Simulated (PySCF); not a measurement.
# NMR shielding calculation, with input and output: C5H4F2O

C5H4F2O, computed with common gauge origin HCTH407/pcSseg-1 NMR shielding, non-relativistic, gas phase (PySCF 2.14.0).

Some settings of this run were made unusual or wrong on purpose. The geometry comes from this level: GFN2-xTB.

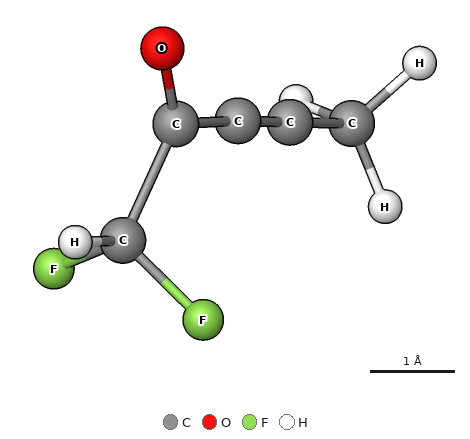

**Figure 1.** The structure (ball-and-stick view, seen at a tilt). Bond lengths as drawn: C–C 1.21 to 1.55 Å, C–F 1.35 Å, C–H 1.09 to 1.10 Å and C–O 1.20 Å.

**Outcome**

```tsv
quantity	value
outcome	converged
total energy	−467.634022 hartree
HOMO	−6.58 eV
LUMO	−3.21 eV
dipole moment	3.05 D
isotropic shielding, C	61.2 to 202.4 ppm
isotropic shielding, O	−339.5 ppm
isotropic shielding, F	275.5 to 277.6 ppm
isotropic shielding, H	−18.5 to 45.6 ppm
hardware	1 CPU thread, shared host
wall time	34 s
peak memory	0.61 GiB
```

Some settings of this run were drawn to be unusual or wrong; see gauge = [2, 0, 0]. It converged; results that depend on the unusual settings are not reference values.

**Input**
```
{"job": {"kind": "nmr", "xc": "HCTH407", "basis": "pcSseg-1", "pop": true, "scf": {"guess": "random", "max_cycle": 65}, "gauge": [2, 0, 0]}, "charge": 0, "multiplicity": 1}
C      2.541869    -0.505857    -0.011792
C      1.223987     0.055471    -0.082108
C      0.116964     0.531931    -0.144010
C     -1.205676     1.038292    -0.200622
O     -1.538393     2.163209    -0.469247
C     -2.267646    -0.045626     0.137625
F     -2.043729    -0.551912     1.373609
F     -2.174136    -1.083291    -0.727307
H      2.566319    -1.302742     0.730332
H      2.806426    -0.921806    -0.983731
H      3.265656     0.263870     0.252258
H     -3.290442     0.357775     0.098965
```

The first line tells a small driver script what to run in PySCF; the rest is the geometry in Å.

Launch command:
```bash
OMP_NUM_THREADS=1 python <driver script> task.json out
```

**Output**
```
start from random orthonormal orbitals
final grid: 111944 points
cycle   1  E = -389.5367721794  dE = -2.701e+02  |g| = 1.852e+01  |ddm| = 1.603e+03
cycle   2  E = -171.6143052454  dE =  2.179e+02  |g| = 2.458e+01  |ddm| = 6.007e+01
cycle   3  E = -439.2863959716  dE = -2.677e+02  |g| = 5.525e+00  |ddm| = 7.153e+01
cycle   4  E = -197.7663287659  dE =  2.415e+02  |g| = 2.061e+01  |ddm| = 1.205e+02
cycle   5  E = -230.7071980486  dE = -3.294e+01  |g| = 2.039e+01  |ddm| = 3.334e+01
cycle   6  E = -255.1928108320  dE = -2.449e+01  |g| = 1.881e+01  |ddm| = 1.174e+01
cycle   7  E = -256.8602941625  dE = -1.667e+00  |g| = 1.858e+01  |ddm| = 7.794e+00
cycle   8  E = -257.1527863640  dE = -2.925e-01  |g| = 1.855e+01  |ddm| = 5.916e+00
cycle   9  E = -281.7498951477  dE = -2.460e+01  |g| = 1.826e+01  |ddm| = 9.026e+01
cycle  10  E = -372.7036500217  dE = -9.095e+01  |g| = 1.657e+01  |ddm| = 7.542e+01
cycle  11  E = -389.7587097788  dE = -1.706e+01  |g| = 1.170e+01  |ddm| = 1.149e+01
cycle  12  E = -326.1882280547  dE =  6.357e+01  |g| = 1.770e+01  |ddm| = 2.856e+01
cycle  13  E = -434.5456627476  dE = -1.084e+02  |g| = 7.121e+00  |ddm| = 1.988e+01
cycle  14  E = -383.6331171801  dE =  5.091e+01  |g| = 1.158e+01  |ddm| = 5.885e+01
cycle  15  E = -436.5134710650  dE = -5.288e+01  |g| = 7.928e+00  |ddm| = 4.853e+01
cycle  16  E = -455.2946880977  dE = -1.878e+01  |g| = 5.325e+00  |ddm| = 1.258e+01
cycle  17  E = -465.1750438110  dE = -9.880e+00  |g| = 3.499e+00  |ddm| = 1.241e+01
cycle  18  E = -467.2147531290  dE = -2.040e+00  |g| = 1.382e+00  |ddm| = 4.540e+00
cycle  19  E = -467.2646698197  dE = -4.992e-02  |g| = 1.456e+00  |ddm| = 2.494e+00
cycle  20  E = -467.5600283756  dE = -2.954e-01  |g| = 5.818e-01  |ddm| = 1.419e+00
cycle  21  E = -467.6273461431  dE = -6.732e-02  |g| = 1.809e-01  |ddm| = 5.849e-01
cycle  22  E = -467.6276059600  dE = -2.598e-04  |g| = 1.655e-01  |ddm| = 2.481e-01
cycle  23  E = -467.6339552981  dE = -6.349e-03  |g| = 1.639e-02  |ddm| = 1.433e-01
cycle  24  E = -467.6339891547  dE = -3.386e-05  |g| = 1.109e-02  |ddm| = 2.597e-02
cycle  25  E = -467.6340201288  dE = -3.097e-05  |g| = 2.381e-03  |ddm| = 1.211e-02
cycle  26  E = -467.6340215133  dE = -1.385e-06  |g| = 3.112e-04  |ddm| = 2.055e-03
cycle  27  E = -467.6340215372  dE = -2.388e-08  |g| = 6.036e-05  |ddm| = 4.242e-04
cycle  28  E = -467.6340215378  dE = -6.702e-10  |g| = 3.867e-05  |ddm| = 1.248e-04
cycle  29  E = -467.6340215382  dE = -3.449e-10  |g| = 1.330e-05  |ddm| = 5.849e-05
converged SCF energy = -467.6340215382

GIAO shielding tensors (ppm)
atom      isotropic    diamagn.    paramagn.     s11        s22        s33       span
  0 C      202.378     396.739    -194.361    193.445    206.270    207.419     13.974
  1 C      130.121     495.937    -365.815     76.483     95.942    217.939    141.456
  2 C      149.752     519.358    -369.606     83.265     87.678    278.312    195.047
  3 C       61.156     524.507    -463.350    -32.773     59.525    156.718    189.491
  4 O     -339.490     357.916    -697.406   -824.520   -508.523    314.572   1139.091
  5 C       78.186     345.651    -267.465     31.657     70.919    131.981    100.324
  6 F      277.588     519.093    -241.505    224.076    257.893    350.794    126.718
  7 F      275.548     504.876    -229.328    221.743    255.631    349.271    127.528
  8 H       43.417      82.524     -39.107     27.231     44.453     58.567     31.336
  9 H       43.017      81.273     -38.256     28.766     44.131     56.154     27.388
 10 H       45.603      99.272     -53.670     37.126     47.867     51.815     14.689
 11 H      -18.483    -269.299     250.816    -64.752    -47.556     56.859    121.612
```

Hardware: one thread of Arm Neoverse V1. The machine was shared with other jobs.
